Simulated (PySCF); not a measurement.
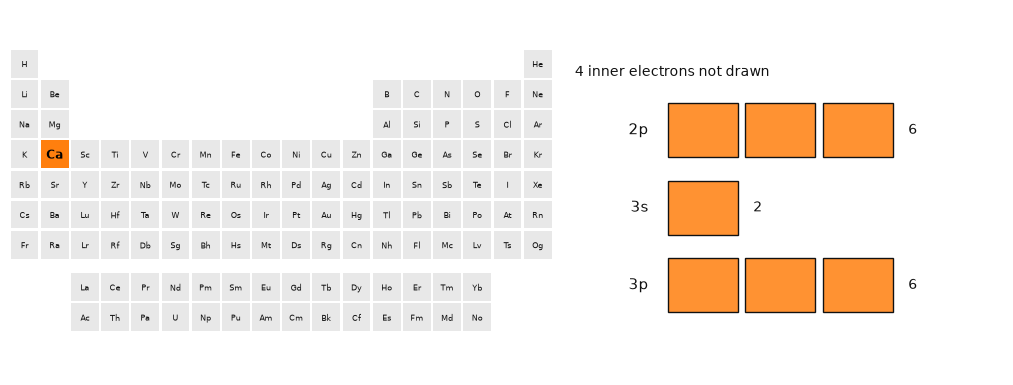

Figure 1. Left, the place of calcium in the periodic table; right, the outer shells of the nominal configuration: a box for each of the 2l + 1 orbitals, shaded by the share of the shell that is filled, with the electron count at the right.

**Atomic calculation, with input and output: Ca²⁺**

System: Ca²⁺, configuration 1s2 2s2 2p6 3s2 3p6, multiplicity 1.
Method: unrestricted HF, x2c-SVPall, spin-free X2C-1e, Gaussian nucleus (PySCF).

Input:
```python
from pyscf import gto, scf, dft, mp, cc
import basis_set_exchange as bse
mol = gto.M(atom="Ca 0 0 0", charge=2, spin=0, symmetry="D2h",
            basis=gto.basis.parse(bse.get_basis("x2c-SVPall", elements=["Ca"], fmt="nwchem", header=False)),
            nucmod="G")
mf = scf.UHF(mol).sfx2c1e()
mf.irrep_nelec = {'Ag': (3, 3), 'B1u': (2, 2), 'B2u': (2, 2), 'B3u': (2, 2)}
mf.kernel()
```

The script is an equivalent of what the driver set up; the driver computed the properties (radii, ⟨L²⟩, response) afterwards. It also set what the script leaves out: max_cycle = 50, level_shift = 0.1, guess = minao. It held the occupations shell by shell, which the script's counts by irreducible representation don't always enforce.

Launched within a batch (the task file carries these settings):
```bash
OMP_NUM_THREADS=1 python <driver script> TASK.json OUT
```

Output (extracts):
```
damping factor = 0
level_shift factor = 0.1
DIIS = <class 'pyscf.scf.diis.CDIIS'>
diis_start_cycle = 1
diis_space = 10
diis_damp = 0
SCF conv_tol = 1e-09
SCF conv_tol_grad = None
number electrons alpha = 9  beta = 9
irrep_nelec {'Ag': (3, 3), 'B1g': (0, 0), 'B2g': (0, 0), 'B3g': (0, 0), 'B1u': (2, 2), 'B2u': (2, 2), 'B3u': (2, 2)}
alpha HOMO (B3u) = -1.32623018913927  LUMO (Ag) = -0.192616744804361
  HOMO = -1.32623018914  LUMO = -0.192616744804  gap/eV = 30.84719
cycle= 1 E= -678.91383861025  delta_E= 0.592  |g|= 0.0455  |ddm|= 1.64
alpha HOMO (B3u) = -1.89199985971183  LUMO (Ag) = -0.316644837760385
  HOMO = -1.89199985971  LUMO = -0.31664483776  gap/eV = 42.86759
cycle= 2 E= -678.915234439103  delta_E= -0.0014  |g|= 0.00708  |ddm|= 0.0514
alpha HOMO (B3u) = -1.88334645877155  LUMO (Ag) = -0.315025868790786
  HOMO = -1.88334645877  LUMO = -0.315025868791  gap/eV = 42.67618
cycle= 3 E= -678.915269389431  delta_E= -3.5e-05  |g|= 0.000486  |ddm|= 0.00881
alpha HOMO (B3u) = -1.88338069256596  LUMO (Ag) = -0.315030116809891
  HOMO = -1.88338069257  LUMO = -0.31503011681  gap/eV = 42.67699
cycle= 4 E= -678.915269554781  delta_E= -1.65e-07  |g|= 3.17e-05  |ddm|= 0.000623
alpha HOMO (B3u) = -1.88338530725599  LUMO (Ag) = -0.315030173509447
  HOMO = -1.88338530726  LUMO = -0.315030173509  gap/eV = 42.67712
cycle= 5 E= -678.915269555467  delta_E= -6.87e-10  |g|= 1.85e-06  |ddm|= 4.23e-05
converged SCF energy = -678.915269555467  <S^2> = 5.3290705e-15  2S+1 = 1
```

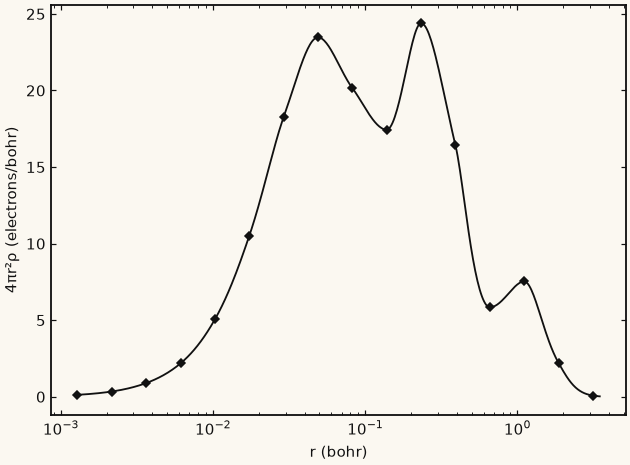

Figure 2. Spherically averaged radial density 4πr²ρ of the mean field; markers are the stored points, which are sparse, and the line is a monotone interpolation between them. The largest stored value is 24.4 electrons/bohr at r = 0.23 bohr. Root-mean-square radii of the shells: 1s 0.0889, 2p 0.362, 2s 0.393, 3s 1.24, 3p 1.37 bohr.

Key numbers:

- outcome: converged
- total energy: −678.915270 hartree
- SCF iterations: 5
- hardware: 1 thread of Intel Xeon @ 2.50GHz, 54 GiB of memory available, shared host

Remarks:

To bear in mind: level shift left on, which raises the virtual orbital energies.

Cost: the PySCF run behind this needed 0.08 s (wall time) on one thread of Intel Xeon Platinum 8259CL. The machine was shared, so the time is rough. Work shared with other runs, such as the integrals, isn't counted.
